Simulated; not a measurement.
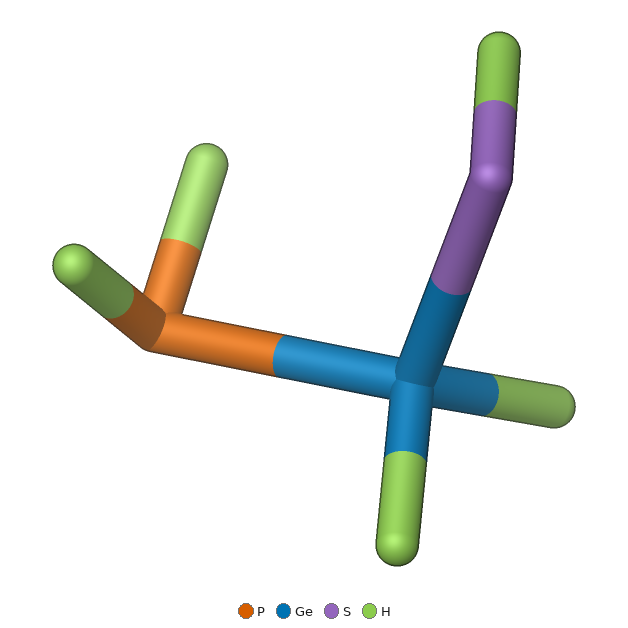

The structure as it stands in the input.

The calculation was set up as follows.

```yaml
crystal:
  periodic: [false, false, false]
  atoms:
    - {symbol: P, position_ang: [-0.205939, 0.729151, -1.668671]}
    - {symbol: Ge, position_ang: [0.824450, 0.078699, 0.304005]}
    - {symbol: S, position_ang: [-0.316335, -1.424107, 1.489881]}
    - {symbol: H, position_ang: [-0.637213, -0.589081, -1.971775]}
    - {symbol: H, position_ang: [-1.421085, 1.064241, -1.013105]}
    - {symbol: H, position_ang: [1.079787, 1.336547, 1.153739]}
    - {symbol: H, position_ang: [2.152171, -0.623911, -0.015680]}
    - {symbol: H, position_ang: [-1.383735, -0.628539, 1.665905]}
basis:
  gaussian: {orbitals: "6-31G*"}
hamiltonian: {xc: {name: r2SCAN}, dispersion: rvv10}
md: {timestep: 1 fs, n_steps: 30, ensemble: nve, temperature: 700, initial_velocities: maxwell_boltzmann, seed: 377}
```

It was started with:

```sh
dft run in.yaml --threads 2 --pin off --events-out ev --progress --plain --max-ram 4352MiB
```

Result (its end):

```
mean field -76710.74756749 eV, -2819.0679766929 hartree, gradient 7.4e-6 eV, S^2 0.000000; 1 other end points of the search recorded, 0 dependent functions left out
the calculation of the forces begins
reference -76710.74757830 eV, -2819.0679770901 hartree; 34, 34 occupied and 49, 49 virtual orbitals, 1011 factors
md step    30: t =    30.00 fs  T =   330.8 K  F+E_penalty+E_count = -76710.74756749 eV  E_kin = 0.256551 eV  conserved = -76710.49101624 eV  (26 SCF iters)
Total energy: -76710.74757830 eV, -2819.0679770901 hartree
Atom 0 at    -0.189732     0.759362    -1.686956 Å, force     0.232718     0.613796     0.044999 eV/Å
Atom 1 at     0.813421     0.079998     0.290293 Å, force    -0.851996    -1.773223    -0.710100 eV/Å
Atom 2 at    -0.308444    -1.452879     1.548687 Å, force    -0.034151     0.399886    -0.306977 eV/Å
Atom 3 at    -0.619019    -0.536499    -1.936700 Å, force    -0.301994    -0.744238    -0.314001 eV/Å
Atom 4 at    -1.468032     1.178634    -1.192736 Å, force     0.235095    -0.095084     0.200230 eV/Å
Atom 5 at     1.260105     1.182664     1.072524 Å, force     0.301265     2.200306     1.508425 eV/Å
Atom 6 at     2.170377    -0.559937     0.057310 Å, force     0.175432    -0.527481    -0.445076 eV/Å
Atom 7 at    -1.507792    -0.812460     1.498177 Å, force     0.243632    -0.073962     0.022500 eV/Å
Dipole moment:    -0.199121     0.218761    -0.109877 e Å
```

The run converged.

Timing: the calculation behind this (8 atoms in its input) needed 3 min of wall time on 2 threads of Arm Neoverse V1. The host was shared with other jobs. The program was a development build.
